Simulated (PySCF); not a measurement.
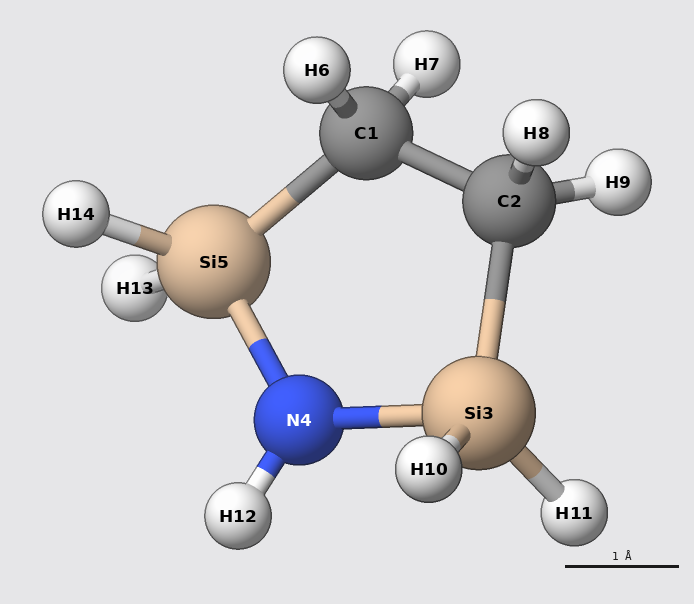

Geometry: a frame of a GFN2-xTB molecular-dynamics simulation, not a minimum.

Give the bond lengths.

| bond | length (Å) | order |
| --- | --- | --- |
| C1–C2 | 1.524 | single |
| C1–Si5 | 1.847 | single |
| C1–H6 | 1.061 | single |
| C1–H7 | 1.057 | single |
| C2–Si3 | 1.967 | single |
| C2–H8 | 1.074 | single |
| C2–H9 | 1.111 | single |
| Si3–N4 | 1.804 | single |
| Si3–H10 | 1.328 | single |
| Si3–H11 | 1.443 | single |
| N4–Si5 | 1.780 | single |
| N4–H12 | 1.021 | single |
| Si5–H13 | 1.470 | single |
| Si5–H14 | 1.444 | single |

Time and hardware: the PBE0/pcSseg-1 NMR shielding run behind this (14 atoms in its input) needed 36 s of wall time on one thread (processor not recorded).
